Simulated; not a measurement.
A series of calculations on BH₃OClF

### Relaxation

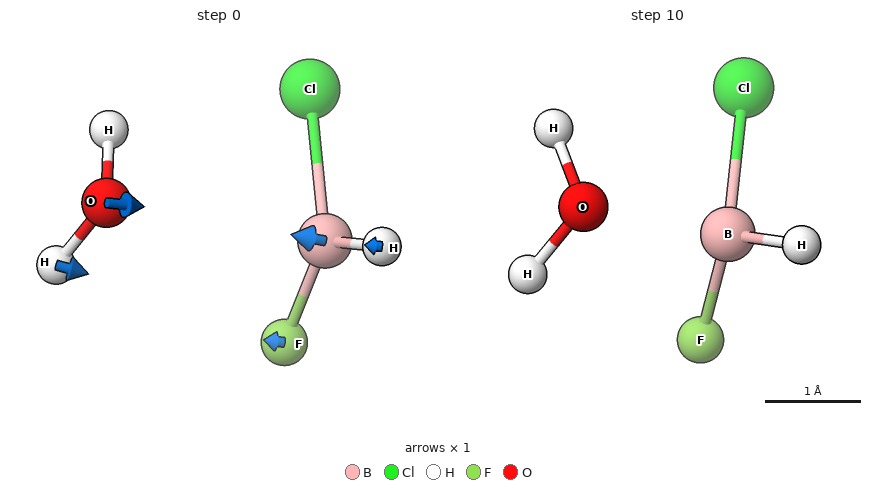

The structure of BH₃OClF before (left) and after (right) a relaxation, at one scale. The blue arrows give the displacements, at their true length.

The picture is a ball-and-stick view, seen at a tilt.

The run was meant to prepare an end point of a later path (reaction) calculation, from a guessed geometry; whether the relaxed structure still is that end point isn't judged here.

Level of theory: RKS B3LYP-D4/def2-SVP.

Input file:
```yaml
crystal:
  periodic: [false, false, false]
  atoms:
    - { symbol: B, position_ang: [0.037077, 0.335229, 0.074061] }
    - { symbol: Cl, position_ang: [-0.067742, 0.632477, 1.875509] }
    - { symbol: H, position_ang: [1.090263, 0.400999, -0.482236] }
    - { symbol: F, position_ang: [-1.098647, 0.214202, -0.574844] }
    - { symbol: O, position_ang: [0.206399, -2.220792, 0.50834] }
    - { symbol: H, position_ang: [-0.670473, -2.492781, 0.200271] }
    - { symbol: H, position_ang: [0.040022, -1.898934, 1.424599] }
basis:
  gaussian: { orbitals: def2-SVP }
hamiltonian:
  xc: b3lyp
  dispersion: d4
relax:
  f_tol: 0.03
  max_steps: 50
```

Launched with:
```bash
dft run input.yaml --threads 1 --pin off --max-ram 2048MiB --backend cpu --events-out ev --progress --plain --runs-dir out
```

What changed between the two?

The largest move after the best rigid fit is that of O5, 0.47 Å. Largest moves by element: O 0.47 Å, B 0.41 Å, H 0.37 Å, F 0.24 Å, Cl 0.06 Å. Some distances before and after: B1–O5 2.598 → 1.723 Å, B1–F4 1.314 → 1.360 Å, B1–Cl2 1.829 → 1.847 Å, B1–H3 1.193 → 1.203 Å. Among the angles between lasting bonds that change: H3–B1–F4 122.5° → 117.8°, Cl2–B1–H3 120.1° → 115.6°, H6–O5–H7 103.6° → 106.6°. The energy falls by 28.0 kJ/mol in 9 accepted moves (10 points after the start). Largest force component: 0.95 eV/Å at the start, 0.0079 eV/Å at the end. The line search rejected the trial step at point 9 of the run, counted from 0. Cost: 32 s on 1 thread of Arm Neoverse V2, on a shared host, peak memory 0.16 GiB.

Limits of the set-up: the start holds two separate molecules, 2.6 Å apart at their closest, whose relative position is a soft coordinate.

### Relaxation

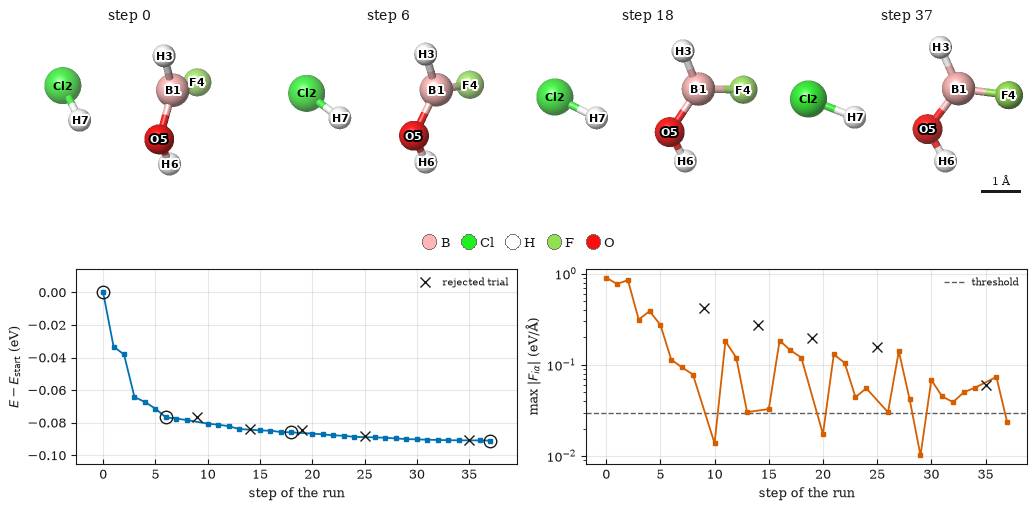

Frames of a relaxation of BH3OClF, marked on the history of the run. The picture is a ball-and-stick view, seen at a tilt.

The run was meant to prepare an end point of a later path (reaction) calculation, from a guessed geometry; whether the relaxed structure still is that end point isn't judged here.

These are results of RKS B3LYP-D4/def2-SVP, not measurements.

Input
```yaml
crystal:
  periodic: [false, false, false]
  atoms:
    - { symbol: B, position_ang: [0.046542, -0.423992, -0.398354] }
    - { symbol: Cl, position_ang: [-0.147739, 0.073823, 2.620363] }
    - { symbol: H, position_ang: [1.043232, 0.237923, -0.459093] }
    - { symbol: F, position_ang: [-1.131749, 0.06839, -0.7594] }
    - { symbol: O, position_ang: [0.136122, -1.746437, -0.01309] }
    - { symbol: H, position_ang: [-0.725793, -2.188624, -0.040432] }
    - { symbol: H, position_ang: [0.316285, -1.050683, 2.075706] }
basis:
  gaussian: { orbitals: def2-SVP }
hamiltonian:
  xc: b3lyp
  dispersion: d4
relax:
  f_tol: 0.03
  max_steps: 50
```

Run as
```bash
dft run input.yaml --threads 1 --pin off --max-ram 2048MiB --backend cpu --events-out ev --progress --plain --runs-dir out
```

### What happens along the run?

After 32 accepted moves (37 points after the start) the energy has fallen by 0.091 eV. Largest force component: 0.91 eV/Å at the start, 0.023 eV/Å at the end. The line search rejected the trial steps at points 9, 14, 19, 25, 35 of the run, counted from 0. The forces were under the threshold at step 10 (counted from 0), but the run went on from there. The largest move after the best rigid fit is that of F4, 1.43 Å. By element the largest moves are F 1.43 Å, Cl 1.09 Å, O 0.74 Å, H 0.67 Å, B 0.25 Å. Some distances before and after: Cl2–H7 1.333 → 1.300 Å, B1–O5 1.380 → 1.355 Å. Among the angles between lasting bonds that change: B1–O5–H6 111.8° → 114.2°. Cost: 99 s on 1 thread of Arm Neoverse V2 (shared host), peak memory 0.16 GiB. From step 0 to 6: Cl2 moves most (0.45 Å), energy −0.077 eV. From step 6 to 18: F4 moves most (0.52 Å), energy −0.009 eV. From step 18 to 37: F4 moves most (0.57 Å), energy −0.005 eV.

```tsv
step	E − E(0), eV	largest force component, eV/Å	note
0	0.0000	0.9071	
1	-0.0332	0.7696	
2	-0.0381	0.8515	
3	-0.0642	0.3140	
4	-0.0672	0.3882	
5	-0.0714	0.2748	
6	-0.0766	0.1142	
7	-0.0774	0.0936	
8	-0.0783	0.0784	
9	-0.0762	0.4230	rejected
10	-0.0805	0.0138	
11	-0.0812	0.1814	
13	-0.0838	0.0303	
14	-0.0835	0.2743	rejected
16	-0.0849	0.1846	
17	-0.0857	0.1444	
19	-0.0842	0.1995	rejected
20	-0.0866	0.0174	
21	-0.0871	0.1301	
23	-0.0880	0.0443	
24	-0.0886	0.0553	
26	-0.0890	0.0302	
27	-0.0892	0.1411	
28	-0.0896	0.0418	
30	-0.0902	0.0683	
31	-0.0904	0.0450	
33	-0.0907	0.0501	
34	-0.0908	0.0559	
36	-0.0908	0.0737	
37	-0.0909	0.0234
```

Limits of the set-up: the start holds two separate molecules, 2.2 Å apart at their closest, whose relative position is a soft coordinate.

### Path

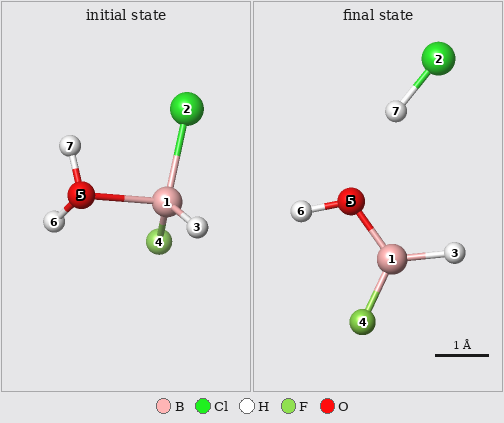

The two relaxed end points of a path for BH3OClF. Style: ball-and-stick. Shown face on.

These are results of RKS B3LYP-D4/def2-SVP, not measurements.

Settings: 7 movable images; climbing image; force threshold 0.03 eV/Å; iteration limit 60.

Start:
```xyz
7

B     0.0503   -0.0658    0.1557
Cl   -0.0509    0.5797    1.8830
H     1.0583    0.2067   -0.4425
F    -1.1248   -0.0184   -0.5268
O     0.1712   -1.7559    0.4653
H    -0.6204   -2.1516    0.0591
H     0.0533   -1.8243    1.4319
```

End:
```xyz
7

B    -0.1415   -0.3757   -0.6078
Cl    0.7212   -0.3834    3.2492
H     0.4441    0.6371   -0.3453
F    -0.6110   -0.5946   -1.8308
O    -0.3277   -1.3111    0.3540
H    -0.8118   -2.0965    0.0565
H     0.2635   -0.9054    2.1499
```

**What barrier does the band find between them, and by what path?**

The highest point, image 2, lies 0.62 eV above the start and 0.93 eV above the end; the end is at −0.32 eV relative to the start. Breaking: B1–Cl2 (1.85 → 2.27 at the top → 3.95 Å), O5–H7 (0.98 → 1.22 at the top → 1.93 Å). Forming: Cl2–H7 (2.45 → 1.57 at the top → 1.30 Å). The band converged in 15 iterations. The largest component of the band force went from 9.6 to 0.015 eV/Å. The climbing image converged on the top of the path. Its vibrational analysis gives one imaginary mode (1029i cm⁻¹), as a transition state must have.

Energies of the converged images:

| image | path (Å) | E (eV) |
| --- | --- | --- |
| 0 | 0.00 | 0.000 |
| 1 | 0.44 | 0.170 |
| 2 | 0.88 | 0.618 |
| 3 | 1.40 | -0.033 |
| 4 | 1.92 | -0.275 |
| 5 | 2.44 | -0.303 |
| 6 | 2.96 | -0.310 |
| 7 | 3.48 | -0.314 |
| 8 | 4.00 | -0.316 |

The geometry at the top of the path:

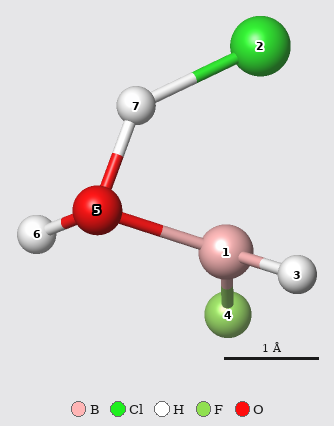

Cost: 3.9 min on 1 thread of Arm Neoverse V2, with other jobs on the host, peak memory 0.16 GiB.
